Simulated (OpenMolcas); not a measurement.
# HCl (hydrogen chloride) at 6 levels

We compute a comparison of 6 runs (PBE/6-31G, UB3LYP/6-31G, UPBE/6-31G, r2SCAN/6-31G, MP2/6-31G, CCSD(T)/6-31G) of HCl (hydrogen chloride). 

Program for the calculation: OpenMolcas 26.06.

2 further runs of the same task are left out: 2 set aside as unsound or not needed.

## 1. The structure to begin with

HCl: 2 atoms, total charge 0, spin state singlet. As SMILES, `Cl`. The Cl1–H2 distance was set to 1.918 Å, away from the relaxed value.

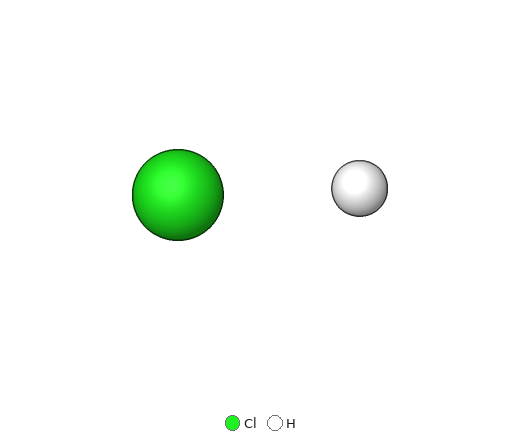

Viewed from a chosen angle; chlorine green, hydrogen white.

## 2. A single-point energy at PBE/6-31G (run 1)

File mol.input:

```
* ClH Kohn-Sham DFT

&GATEWAY
  BasLib=$CurrDir
  Coord
  2
  angstrom
  Cl       1.092011      -0.357004       0.561606
  H       -0.546000       0.178500      -0.280800
  Basis=6-31G
  Group=NoSym

&SEWARD
  GridInput
  Grid=UltraFine
  End of Grid

&SCF
  KSDFT=PBE
  Thresholds=1e-10 1e-07 1e-07 1e-05
  PrOrbitals=1 1
```

The basis set 6-31G is read from a file made from the Basis Set Exchange's data (not shown).

On the command line:

```
export MOLCAS_MEM=1860
pymolcas mol.input > mol.log
```

The program printed:

```text
--- Start Module: gateway ---
[...]
--- Stop Module: gateway /rc=_RC_ALL_IS_WELL_ ---
--- Start Module: seward ---
[...]
      Basis functions           15
--- Stop Module: seward /rc=_RC_ALL_IS_WELL_ ---
--- Start Module: scf ---
[...]
       Convergence after  10 Iterations
[...]
::    Total KS-DFT energy                            -460.5021900738
[...]
      Total spin, S                                     0.0000000000
[...]
      Total electronic charge=   18.000000
      Total            charge=   -0.000000
[...]
      Dipole Moment (debye):
      Origin of the operator (angstrom)=    1.0461   -0.3420    0.5380
                   X= -1.6032E+00               Y=  5.2413E-01               Z= -8.2451E-01           Total=  1.8775E+00
      Quadrupole Moment (debye*angstrom):
[...]
--- Stop Module: scf /rc=_RC_ALL_IS_WELL_ ---
[...]
```

Wall time 2.6 s (1 thread of Arm Neoverse V1, shared host); peak memory 0.37 GiB.

## 3. A single-point energy at UB3LYP/6-31G (run 2)

File mol.inp:

```
* ClH Kohn-Sham DFT

&GATEWAY
  BasLib = $CurrDir
  Coord
  2
  angstrom
  Cl       1.092011      -0.357004       0.561606
  H       -0.546000       0.178500      -0.280800
  Basis = 6-31G
  Group = NoSym

&SEWARD
  GridInput
  Grid=UltraFine
  End of Grid

&SCF
  UHF
  KSDFT = B3LYP
  Thresholds = 1e-10 1e-07 1e-07 1e-05
  Scramble = 0.25
  PrOrbitals = 1 1
```

The basis set 6-31G is read from a file made from the Basis Set Exchange's data (not shown).

On the command line:

```
export MOLCAS_MEM=1860
pymolcas mol.inp > mol.log
```

The program printed:

```text
--- Start Module: gateway ---
[...]
--- Stop Module: gateway /rc=_RC_ALL_IS_WELL_ ---
--- Start Module: seward ---
[...]
      Basis functions           15
--- Stop Module: seward /rc=_RC_ALL_IS_WELL_ ---
--- Start Module: scf ---
[...]
       Convergence after  14 Iterations
[...]
::    Total KS-DFT energy                            -460.7069216781
[...]
      Total spin, S                                    -0.0000000000
[...]
      Total electronic charge=   18.000000
      Total            charge=   -0.000000
[...]
      Dipole Moment (debye):
      Origin of the operator (angstrom)=    1.0461   -0.3420    0.5380
                   X= -1.6111E+00               Y=  5.2670E-01               Z= -8.2856E-01           Total=  1.8867E+00
      Quadrupole Moment (debye*angstrom):
[...]
--- Stop Module: scf /rc=_RC_ALL_IS_WELL_ ---
[...]
```

Wall time 4.2 s (1 thread of Arm Neoverse V1, shared host); peak memory 0.37 GiB.

Runs 3 to 4 aren't shown in full; the table further down has their settings and results.

## 4. A single-point energy at MP2/6-31G (run 5)

File mol.inp:

```
* ClH MP2

&GATEWAY
 BasLib = $CurrDir
 Coord
 2
 angstrom
 Cl       1.092011      -0.357004       0.561606
 H       -0.546000       0.178500      -0.280800
 Basis = 6-31G
 Group = NoSym

&SEWARD

&SCF
 Thresholds = 1e-10 1e-07 1e-07 1e-05
 PrOrbitals = 1 1

&MBPT2
 Frozen = 5
```

The basis set 6-31G is read from a file made from the Basis Set Exchange's data (not shown).

On the command line:

```
export MOLCAS_MEM=1860
pymolcas mol.inp > mol.log
```

The program printed:

```text
--- Start Module: gateway ---
[...]
--- Stop Module: gateway /rc=_RC_ALL_IS_WELL_ ---
[...]
      Basis functions           15
[...]
--- Start Module: scf ---
[...]
       Convergence after   9 Iterations
[...]
::    Total SCF energy                               -459.9521447861
[...]
      Total spin, S                                     0.0000000000
[...]
      Total electronic charge=   18.000000
      Total            charge=   -0.000000
[...]
      Dipole Moment (debye):
      Origin of the operator (angstrom)=    1.0461   -0.3420    0.5380
                   X= -1.9178E+00               Y=  6.2696E-01               Z= -9.8627E-01           Total=  2.2458E+00
      Quadrupole Moment (debye*angstrom):
[...]
--- Stop Module: scf /rc=_RC_ALL_IS_WELL_ ---
--- Start Module: mbpt2 ---
[...]
WARNING!
Default frozen orbitals as non valence orbitals is overwritten by user input.
Default values:   5
[...]
       Reference weight ( Cref**2 )         =        0.96023
::    Total MBPT2 energy                             -460.0161746221
[...]
      Total MBPT2 calculations                           0.04      0.04
--- Stop Module: mbpt2 /rc=_RC_ALL_IS_WELL_ ---
[...]
```

Run time: 1.6 s. Hardware: 1 thread of Arm Neoverse V1, shared host; peak memory 0.37 GiB.

## 5. The energy at CCSD(T)/6-31G (run 6)

File mol.input:

```
* ClH CCSD(T)
&GATEWAY
BasLib=$CurrDir
Coord
2
angstrom
Cl       1.092011      -0.357004       0.561606
H       -0.546000       0.178500      -0.280800
Basis=6-31G
Group=NoSym
&SEWARD
&SCF
Thresholds=1e-10 1e-07 1e-07 1e-05
PrOrbitals=1 1
&RASSCF
FileOrb=$Project.ScfOrb
Spin=1
Nactel=0 0 0
Inactive=9
Ras2=0
OutOrbitals=Canonical
OrbListing=Nothing
&MOTRA
JobIph
Frozen=5
&CCSDT
CCT
Triples=2
Iterations=80
Accuracy=1e-08
Extrapolation=5 4
```

The basis set 6-31G is read from a file made from the Basis Set Exchange's data (not shown).

On the command line:

```
export MOLCAS_MEM=1860
pymolcas mol.input > mol.log
```

The program printed:

```text
--- Start Module: gateway ---
[...]
--- Stop Module: gateway /rc=_RC_ALL_IS_WELL_ ---
[...]
      Basis functions           15
[...]
       Convergence after   9 Iterations
[...]
::    Total SCF energy                               -459.9521447861
[...]
      Total spin, S                                     0.0000000000
[...]
      Number of active orbitals                  0
[...]
      Spin quantum number                      0.0
[...]
      Active orbitals                            0
[...]
      Number of CSFs                             1
[...]
      Number of root(s) required                 1
[...]
      Convergence after  4 iterations
[...]
      Natural orbitals and occupation numbers for root  1
      ************************************************************************************************************************
      *                                                    Final results                                                     *
      ************************************************************************************************************************
[...]
::    RASSCF root number  1 Total energy:   -459.95214479
[...]
      Total electronic charge=   18.000000
      Total            charge=   -0.000000
[...]
      Dipole Moment (debye):
      Origin of the operator (angstrom)=    1.0461   -0.3420    0.5380
                   X= -1.9178E+00               Y=  6.2696E-01               Z= -9.8627E-01           Total=  2.2458E+00
      Quadrupole Moment (debye*angstrom):
[...]
--- Start Module: motra ---
[...]
      *** WARNING: Default frozen orbitals is overwritten by user input.
      *** Default values:   5
[...]
--- Stop Module: motra /rc=_RC_ALL_IS_WELL_ ---
--- Start Module: ccsdt ---
[...]
      Convergence after                    13  Iterations
      Total energy (diff) :    -460.03562607       0.00000001
[...]
 METHOD                       : CCSD+T(CCSD)+<T3(1)WT1> = CCSD(T)
[...]
       CCSD     =      -460.0356260726364
[...]
--- Stop Module: ccsdt /rc=_RC_ALL_IS_WELL_ ---
[...]
```

Wall time 2.1 s (1 thread of Arm Neoverse V1, shared host); peak memory 0.37 GiB.

## 6. Overview of the runs

```
run          level  scramble  integration grid  energy (Eh)  dipole moment (D) of the reference  HOMO energy (eV)  LUMO energy (eV)  wall time
  1      PBE/6-31G         –         UltraFine  -460.502190                                1.88             -7.55             -5.09      2.6 s
  2   UB3LYP/6-31G      0.25         UltraFine  -460.706922                                1.89             -8.79             -4.42      4.2 s
  3     UPBE/6-31G      0.25         UltraFine  -460.502190                                1.88             -7.55             -5.09      3.6 s
  4   r2SCAN/6-31G         –         UltraFine  -460.657178                                2.00             -7.97             -5.07      2.7 s
  5      MP2/6-31G         –                 –  -460.016175                                2.25            -12.73             -0.64      1.6 s
  6  CCSD(T)/6-31G         –                 –  -460.036587                                2.25            -12.73             -0.64      2.1 s
```

## 7. What came out

| quantity | value |
| --- | --- |
| run 6: total energy | -460.03659 Eh |
| run 6: dipole moment (mean-field density) | 2.25 D |
| run 6: HOMO energy (Hartree–Fock orbitals) | -12.73 eV |
| run 6: LUMO energy (Hartree–Fock orbitals) | -0.64 eV |
| run 6: HOMO–LUMO gap (Hartree–Fock orbitals) | 12.09 eV |
| run 6: correlation energy (5 core orbitals frozen) | -84.4 mEh |
| run 6: (T) correction | -0.96 mEh |

What this shows: Over runs 1, 2, 3, 4 the dipole moment (its size) runs from 1.88 D (PBE/6-31G) to 2.00 D (r2SCAN/6-31G). Over runs 1, 2, 3, 4 the HOMO–LUMO gap runs from 2.47 eV (PBE/6-31G) to 4.38 eV (UB3LYP/6-31G). Totals of different functionals can't be ranked against each other. All runs together took 17 s, the longest 4.2 s.
